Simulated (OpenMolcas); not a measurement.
# RI-MP2/6-31G(d,p) (RICD fitting, Cartesian functions) run of AsH3 (SMILES [AsH3])

What is the energy change on altering one bond length of AsH3 at RI-MP2/6-31G** (RICD fitting, Cartesian functions)? 

The results are computed with OpenMolcas 26.06.

4 further runs of the same task are left out: 1 that didn't finish, 3 set aside as unsound or not needed.

## Step 1: The molecule

AsH3 has 4 atoms, charge 0, and is taken as a singlet. SMILES: `[AsH3]`. The coordinates come from a PBE0-D4/def2-TZVP relaxation.

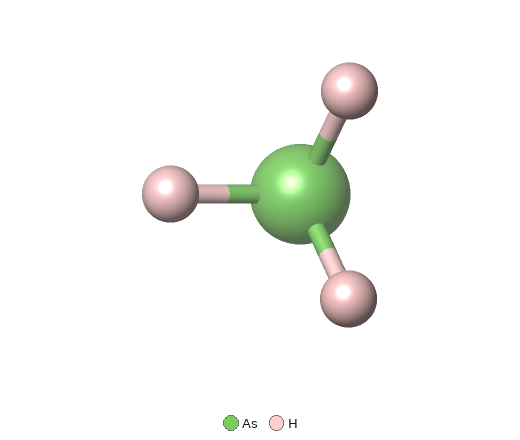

Viewed from a chosen angle; arsenic green, hydrogen pink.

## Step 2: A single-point energy at RI-MP2/6-31G(d,p) (RICD fitting, Cartesian functions)

Contents of coord.xyz:

```xyz
4

As    -0.215800     0.487600    -0.346000
H      0.349900     0.630300     1.059400
H     -1.068000    -0.705500     0.061100
H      0.933900    -0.412500    -0.774500
```

Contents of mol.input:

```
* AsH3 RI-MP2
&GATEWAY
COORD=coord.xyz
BASIS=6-31G**
GROUP=NoSym
RICD
&SEWARD
&SCF
PRORBITALS=1 2
&MBPT2
FROZEN=9
```

Run with:

```bash
export MOLCAS_MEM=1860
pymolcas mol.input > mol.log
```

The log of the run:

```text
--- Start Module: gateway ---
[...]
--- Stop Module: gateway /rc=_RC_ALL_IS_WELL_ ---
[...]
      Basis functions           50
[...]
--- Start Module: scf ---
[...]
       Convergence after   9 Iterations
[...]
::    Total SCF energy                              -2235.6346381781
[...]
      Total spin, S                                     0.0000000000
[...]
      Total electronic charge=   36.000000
      Total            charge=   -0.000000
[...]
      Dipole Moment (debye):
      Origin of the operator (angstrom)=   -0.2046    0.4624   -0.3281
                   X=  1.7630E-01               Y= -3.9853E-01               Z=  2.8278E-01           Total=  5.1949E-01
      Quadrupole Moment (debye*angstrom):
[...]
--- Stop Module: scf /rc=_RC_ALL_IS_WELL_ ---
--- Start Module: mbpt2 ---
[...]
WARNING!
Default frozen orbitals as non valence orbitals is overwritten by user input.
Default values:  15
[...]
       Reference weight ( Cref**2 )         =        0.93365
::    Total MBPT2 energy                            -2235.9175436012
[...]
--- Stop Module: mbpt2 /rc=_RC_ALL_IS_WELL_ ---
[...]
```

Run time: 2.8 s. Hardware: 1 thread of Arm Neoverse V2, shared host.

## Step 3: The distorted shape, same level

Contents of coord.xyz:

```xyz
4

As     1.062522     2.277280    -0.956660
H      1.628222     2.419980     0.448740
H     -1.068000    -0.705500     0.061100
H      2.212222     1.377180    -1.385160
```

Contents of mol.inp:

```
&GATEWAY
  Coord = coord.xyz
  Basis = 6-31G**
  Group = NoSym
  RICD

&SEWARD

&SCF
  PrOrbitals = 1 2

&MBPT2
  Frozen = 9
```

Run with:

```bash
export MOLCAS_MEM=1860
pymolcas mol.inp > mol.log
```

The log of the run:

```text
--- Start Module: gateway ---
[...]
--- Stop Module: gateway /rc=_RC_ALL_IS_WELL_ ---
[...]
      Basis functions           50
[...]
--- Start Module: scf ---
[...]
       Convergence after  13 Iterations
[...]
::    Total SCF energy                              -2235.4105258080
[...]
      Total spin, S                                     0.0000000000
[...]
      Total electronic charge=   36.000000
      Total            charge=   -0.000000
[...]
      Dipole Moment (debye):
      Origin of the operator (angstrom)=    1.0572    2.2289   -0.9309
                   X=  2.3770E+00               Y=  2.2256E+00               Z= -5.0866E-01           Total=  3.2958E+00
      Quadrupole Moment (debye*angstrom):
[...]
--- Stop Module: scf /rc=_RC_ALL_IS_WELL_ ---
--- Start Module: mbpt2 ---
[...]
WARNING!
Default frozen orbitals as non valence orbitals is overwritten by user input.
Default values:  15
[...]
       Reference weight ( Cref**2 )         =        0.81029
::    Total MBPT2 energy                            -2235.7460308743
[...]
--- Stop Module: mbpt2 /rc=_RC_ALL_IS_WELL_ ---
[...]
```

It took 2.9 s on 1 thread of Arm Neoverse V2, shared host.

## Step 4: Summary of results

Level: RI-MP2/6-31G** (RICD fitting, Cartesian functions), 9 core orbitals frozen.

| quantity | value |
| --- | --- |
| first shape: total energy | -2235.91754 Eh |
| first shape: dipole moment (mean-field density) | 0.52 D |
| first shape: HOMO energy (Hartree–Fock orbitals) | -10.33 eV |
| first shape: LUMO energy (Hartree–Fock orbitals) | 4.06 eV |
| first shape: HOMO–LUMO gap (Hartree–Fock orbitals) | 14.39 eV |
| first shape: correlation energy (9 core orbitals frozen) | -282.9 mEh |
| distorted shape: total energy | -2235.74603 Eh |
| distorted shape: dipole moment (mean-field density) | 3.30 D |
| distorted shape: HOMO energy (Hartree–Fock orbitals) | -7.22 eV |
| distorted shape: LUMO energy (Hartree–Fock orbitals) | -2.20 eV |
| distorted shape: HOMO–LUMO gap (Hartree–Fock orbitals) | 5.02 eV |
| distorted shape: correlation energy (9 core orbitals frozen) | -335.5 mEh |
| energy change with the As1–H3 bond stretched from 1.522 to 3.804 Å | 4.667 eV |

In words: One bond (distorted shape) is far stretched, which a spin-restricted single reference describes badly; perturbation theory on it can break down and give far too much correlation. With the As1–H3 bond stretched from 1.522 to 3.804 Å the energy rises by 4.67 eV (108 kcal/mol). The first shape isn't relaxed at this level, so the change isn't measured from a minimum. A restricted reference can't describe the breaking bond well at this length.
